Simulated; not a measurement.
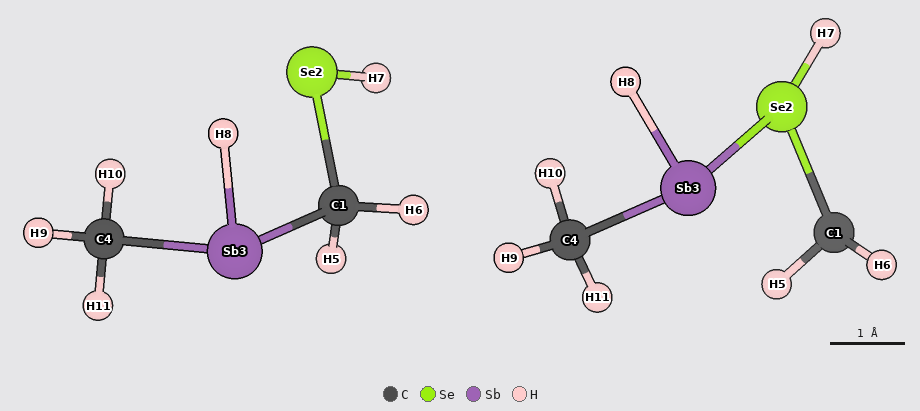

Two geometries of C₂H₇SbSe, drawn at one scale. One is the start of a relaxation, the other its converged end. Style: ball-and-stick. Shown at a tilt.

All numbers below come from RKS B3LYP-D4/def2-SVP. Settings: no spin polarisation; force threshold 0.02 eV/Å; at most 50 steps.

Q: Which one is relaxed?

A: The left one is the relaxed one. The run was meant to prepare an end point of a later path (hydrogen shift) calculation, from a guessed geometry; whether the relaxed structure still is that end point isn't judged here. Over 14 geometry steps the energy falls by 91.4 kcal/mol. The largest force component goes from 3.8 to 0.0069 eV/Å. The atom that moves furthest after the best rigid fit is H8 (1.06 Å). Largest moves by element: H 1.06 Å, C 0.96 Å, Sb 0.87 Å, Se 0.64 Å. Some distances before and after: C1–Sb3 3.186 → 2.208 Å, Se2–Sb3 2.558 → 3.475 Å, C4–H10 1.175 → 1.098 Å, C4–H9 1.047 → 1.099 Å. New bonds form: C1–Sb3 (3.19 → 2.21 Å). Bonds break: Se2–Sb3 (2.56 → 3.48 Å). Bond angles that change, for instance: C1–Se2–H7 105.7° → 96.5°, H9–C4–H11 116.3° → 109.0°, Sb3–C4–H10 105.1° → 109.9°.

Cost: the B3LYP-D4/def2-SVP relaxation behind this (11 atoms in its input) took 2.2 min of wall time on 2 threads of Arm Neoverse N1, with a peak memory of 0.35 GiB. Launch command: `dft run input.yaml --threads 2 --pin off --max-ram 3072MiB --backend cpu --events-out ev --progress --plain --runs-dir out`. The host was shared, and the program was a development build.
